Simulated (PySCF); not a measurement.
Run report: CH8OSSi2, geometry relaxation

- system: CH8OSSi2
- method: PBE0-D3(BJ)/def2-SVP geometry optimisation, gas phase (PySCF 2.14.0)

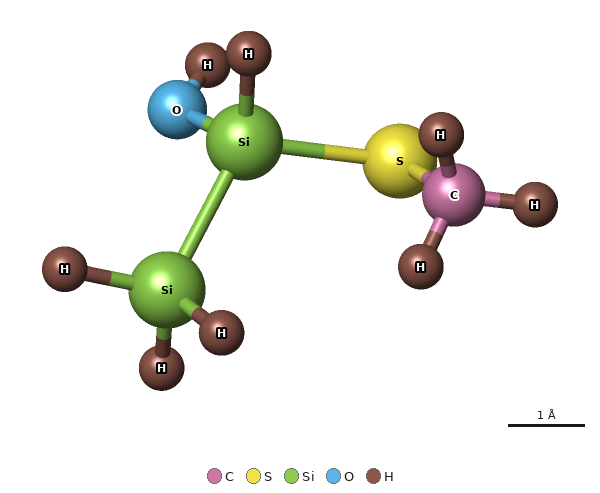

*The structure as given in the input (ball-and-stick view, seen at a tilt).*

Bond lengths as drawn: C–H 1.09 to 1.11 Å, C–S 1.78 Å, H–O 0.97 Å, H–Si 1.45 to 1.49 Å, O–Si 1.66 Å, Si–Si 2.31 Å and S–Si 2.16 Å.

### Input
```
{"job": {"xc": "PBE0", "basis": "def2-SVP", "d3": "d3bj", "grid": 1, "shake": 0.01, "kind": "geom"}, "charge": 0, "multiplicity": 1}
C     -2.136230    -0.157280    -0.684050
S     -1.108860    -1.499120    -0.119140
Si     0.406770    -0.338590     0.883590
O      1.512650    -1.403640     1.505790
Si     1.677850     0.983800    -0.527020
H     -2.494640     0.457970     0.161130
H     -2.999360    -0.578070    -1.191020
H     -1.585480     0.497840    -1.386640
H     -0.322280     0.304740     2.006620
H      1.202150    -2.254400     1.865870
H      2.407800     0.234600    -1.526940
H      0.828340     1.940550    -1.233860
H      2.617110     1.794690     0.235370
```

The first line tells a small driver script what to run in PySCF; the rest is the geometry in Å.

Hardware: 1 CPU thread, shared host.

Launched with:
```bash
OMP_NUM_THREADS=1 python <driver script> task.json out
```

### Output
```
step   0  E = -1094.46805077  max force = 0.020769
step   1  E = -1094.47440621  max force = 0.004228
step   2  E = -1094.47482417  max force = 0.001578
step   3  E = -1094.47520713  max force = 0.002025
step   4  E = -1094.47535941  max force = 0.002187
step   5  E = -1094.47545177  max force = 0.000783
step   6  E = -1094.47545754  max force = 0.000109
optimisation converged
```

### Trajectory as extended XYZ (Å, eV, eV/Å), 7 frames, from step=0 to step=6
```
13
Properties=species:S:1:pos:R:3:forces:R:3 step=0 energy=-29781.99262
C    -2.1362   -0.1573   -0.6841    0.0243   1.0680   0.0576
S    -1.1089   -1.4991   -0.1191    0.5785  -0.6191   0.0038
Si    0.4068   -0.3386    0.8836   -0.2787  -0.7814   0.2217
O     1.5127   -1.4036    1.5058    0.1828  -0.8560   0.2494
Si    1.6779    0.9838   -0.5270   -0.4571   0.2790   0.3128
H    -2.4946    0.4580    0.1611   -0.0269  -0.0509  -0.1312
H    -2.9994   -0.5781   -1.1910   -0.3223  -0.1669  -0.2286
H    -1.5855    0.4978   -1.3866   -0.2358  -0.1328   0.0684
H    -0.3223    0.3047    2.0066   -0.0431   0.5287   0.0379
H     1.2022   -2.2544    1.8659    0.1364   0.6411  -0.1846
H     2.4078    0.2346   -1.5269    0.3953  -0.6693  -0.5342
H     0.8283    1.9405   -1.2339   -0.4959   0.4119  -0.3599
H     2.6171    1.7947    0.2354    0.5425   0.3477   0.4869
13
Properties=species:S:1:pos:R:3:forces:R:3 step=1 energy=-29782.16556
C    -2.1275   -0.1122   -0.7159    0.0022  -0.0837   0.0194
S    -1.0588   -1.5067   -0.2200   -0.0045  -0.0101  -0.0890
Si    0.4338   -0.4212    0.8824   -0.0644   0.2174   0.0076
O     1.5040   -1.5014    1.5568   -0.1110  -0.2000   0.0829
Si    1.6730    0.9835   -0.5153    0.0882  -0.0409  -0.0345
H    -2.5015    0.4362    0.1574   -0.0247   0.0556   0.0761
H    -2.9848   -0.5455   -1.2489    0.0273  -0.0125   0.0084
H    -1.6064    0.5784   -1.3927    0.0243   0.0043  -0.0139
H    -0.2661    0.4219    1.9132   -0.0308  -0.0818   0.0108
H     1.1182   -2.2351    2.0540    0.0826   0.1638  -0.0603
H     2.4078    0.1524   -1.5177    0.0147   0.0420  -0.0075
H     0.7711    1.9331   -1.2422   -0.0348  -0.0468   0.0065
H     2.6418    1.8024    0.2766    0.0309  -0.0073  -0.0065
13
Properties=species:S:1:pos:R:3:forces:R:3 step=2 energy=-29782.17693
C    -2.1451   -0.1206   -0.6977   -0.0273  -0.0175   0.0522
S    -1.0365   -1.5027   -0.2686    0.0314   0.0060  -0.0558
Si    0.4290   -0.4066    0.8597    0.0112   0.0812   0.0209
O     1.4803   -1.4896    1.5599    0.0062  -0.0436  -0.0172
Si    1.7109    0.9825   -0.5208    0.0368  -0.0292   0.0072
H    -2.5229    0.3875    0.2017    0.0049   0.0026  -0.0084
H    -2.9951   -0.5587   -1.2372   -0.0031   0.0109  -0.0050
H    -1.6478    0.6066   -1.3548   -0.0041   0.0027  -0.0030
H    -0.3000    0.4188    1.8823   -0.0391  -0.0197  -0.0159
H     1.0843   -2.2117    2.0587   -0.0025   0.0204   0.0316
H     2.4672    0.1544   -1.5085    0.0022   0.0105   0.0044
H     0.8130    1.9187   -1.2685   -0.0261  -0.0192  -0.0013
H     2.6670    1.8075    0.2815    0.0095  -0.0050  -0.0096
13
Properties=species:S:1:pos:R:3:forces:R:3 step=3 energy=-29782.18735
C    -2.1853   -0.1399   -0.6598   -0.0448   0.0266   0.0508
S    -0.9789   -1.4778   -0.3874    0.0235   0.0372  -0.0273
Si    0.4296   -0.3793    0.8103    0.0948  -0.1041   0.0445
O     1.4389   -1.4664    1.5672    0.0903   0.0942  -0.0867
Si    1.7898    0.9788   -0.5259   -0.0389   0.0066   0.0338
H    -2.5658    0.2624    0.2926    0.0234  -0.0256  -0.0510
H    -3.0225   -0.5796   -1.2170   -0.0174   0.0069  -0.0128
H    -1.7542    0.6747   -1.2595   -0.0150  -0.0033   0.0025
H    -0.3700    0.4258    1.7935   -0.0248   0.0443  -0.0326
H     1.0154   -2.1627    2.0755   -0.0732  -0.0745   0.0816
H     2.5902    0.1449   -1.4712   -0.0084  -0.0311   0.0103
H     0.9030    1.8828   -1.3251    0.0020   0.0138  -0.0009
H     2.7143    1.8222    0.2945   -0.0114   0.0091  -0.0121
13
Properties=species:S:1:pos:R:3:forces:R:3 step=4 energy=-29782.19149
C    -2.2099   -0.1534   -0.6398   -0.0307   0.0211   0.0313
S    -0.9445   -1.4524   -0.4580    0.0052   0.0366  -0.0135
Si    0.4367   -0.3663    0.7842    0.0753  -0.1125   0.0318
O     1.4220   -1.4551    1.5703    0.0622   0.0774  -0.0556
Si    1.8303    0.9788   -0.5253   -0.0435   0.0165   0.0181
H    -2.5900    0.1796    0.3385    0.0169  -0.0189  -0.0414
H    -3.0377   -0.5948   -1.2100   -0.0084  -0.0013  -0.0076
H    -1.8229    0.7108   -1.1990   -0.0095  -0.0068   0.0050
H    -0.3999    0.4385    1.7365   -0.0061   0.0392  -0.0202
H     0.9790   -2.1345    2.0865   -0.0539  -0.0527   0.0519
H     2.6494    0.1328   -1.4433   -0.0077  -0.0293   0.0077
H     0.9534    1.8671   -1.3529    0.0114   0.0189   0.0019
H     2.7385    1.8347    0.3000   -0.0114   0.0116  -0.0093
13
Properties=species:S:1:pos:R:3:forces:R:3 step=5 energy=-29782.19401
C    -2.2287   -0.1653   -0.6277   -0.0008   0.0041   0.0020
S    -0.9203   -1.4289   -0.5057   -0.0035   0.0112  -0.0004
Si    0.4470   -0.3600    0.7691    0.0155  -0.0402   0.0023
O     1.4168   -1.4490    1.5733    0.0028   0.0175  -0.0036
Si    1.8534    0.9819   -0.5241   -0.0166   0.0081  -0.0030
H    -2.6109    0.1146    0.3648    0.0010  -0.0047  -0.0061
H    -3.0457   -0.6102   -1.2111    0.0022  -0.0046  -0.0006
H    -1.8748    0.7329   -1.1537   -0.0011  -0.0027   0.0032
H    -0.4097    0.4521    1.6980    0.0057   0.0111  -0.0001
H     0.9584   -2.1151    2.0965   -0.0069  -0.0067   0.0045
H     2.6795    0.1218   -1.4235   -0.0023  -0.0082   0.0014
H     0.9859    1.8640   -1.3681    0.0069   0.0089   0.0032
H     2.7533    1.8470    0.3001   -0.0029   0.0062  -0.0027
13
Properties=species:S:1:pos:R:3:forces:R:3 step=6 energy=-29782.19417
C    -2.2290   -0.1671   -0.6275    0.0024  -0.0016  -0.0005
S    -0.9188   -1.4286   -0.5051    0.0015  -0.0006   0.0012
Si    0.4496   -0.3614    0.7701   -0.0005  -0.0049  -0.0029
O     1.4204   -1.4490    1.5745   -0.0056   0.0001   0.0036
Si    1.8503    0.9840   -0.5253   -0.0030   0.0006  -0.0028
H    -2.6142    0.1096    0.3644   -0.0018  -0.0012   0.0017
H    -3.0432   -0.6135   -1.2138    0.0020  -0.0013   0.0000
H    -1.8759    0.7327   -1.1509    0.0002   0.0002   0.0014
H    -0.4049    0.4536    1.6988    0.0023   0.0010   0.0016
H     0.9616   -2.1145    2.0986    0.0027   0.0028  -0.0033
H     2.6742    0.1220   -1.4253   -0.0007   0.0002  -0.0006
H     0.9831    1.8680   -1.3673    0.0003   0.0023   0.0016
H     2.7514    1.8501    0.2966    0.0002   0.0024  -0.0009
```

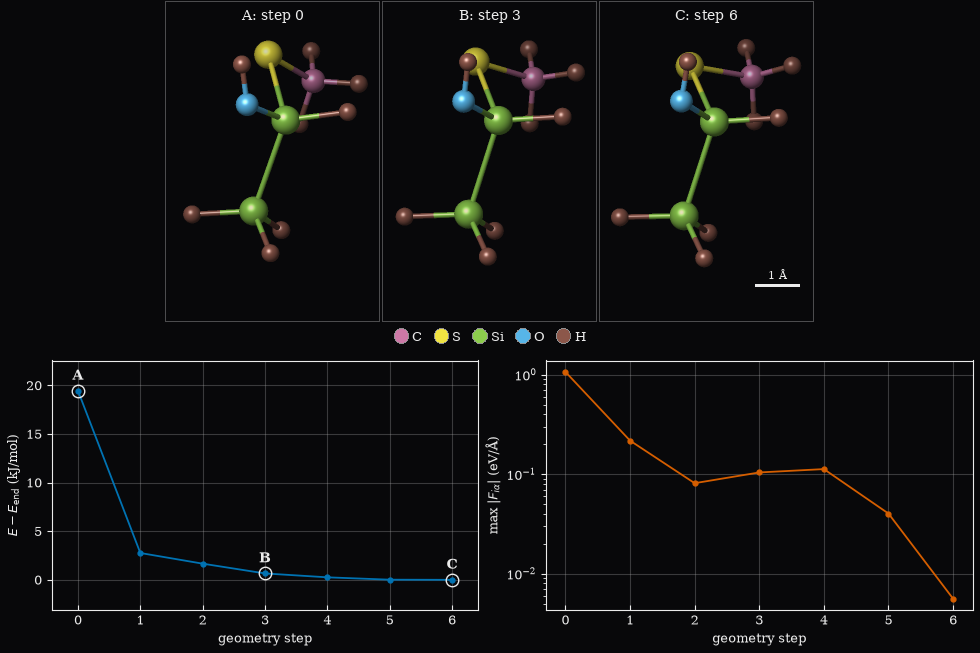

*Frames of the relaxation (ball-and-stick view, seen at an oblique angle) above the curves, on which the letters mark them (steps are counted from 0).*

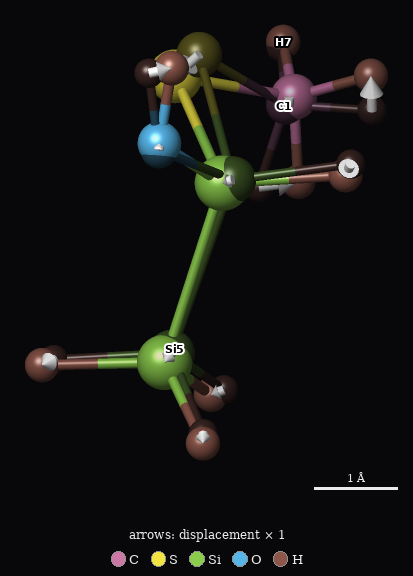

*Start (faint) and end (solid) with the displacements as white arrows, at true length (ball-and-stick view, seen at an oblique angle). The two geometries are laid on each other by the best rigid fit.*

H8 moves most after the best rigid fit: 0.49 Å. Largest moves by element: H 0.49 Å, S 0.44 Å, Si 0.16 Å, C 0.14 Å, O 0.08 Å. Distances before and after: Si5–H11 1.447 → 1.494 Å, C1–S2 1.782 → 1.823 Å, Si5–H12 1.462 → 1.498 Å, Si3–Si5 2.314 → 2.335 Å. Among the angles that change: Si5–Si3–H9 118.9° → 111.8°, S2–Si3–Si5 114.2° → 109.8°, Si3–Si5–H11 113.7° → 109.4°. After 6 geometry steps the energy has fallen by 19.4 kJ/mol. Largest force component: 1.1 eV/Å at the start, 0.0056 eV/Å at the end. (Atoms are counted from 1 in the order of the input.)

### Summary

- outcome: converged
- total energy: −1094.475458 hartree
- dipole moment: 1.94 D
- point group: C1
- wall time: 46 s
- peak memory: 0.55 GiB

Hardware: one thread of Arm Neoverse V1. The machine was shared with other jobs.
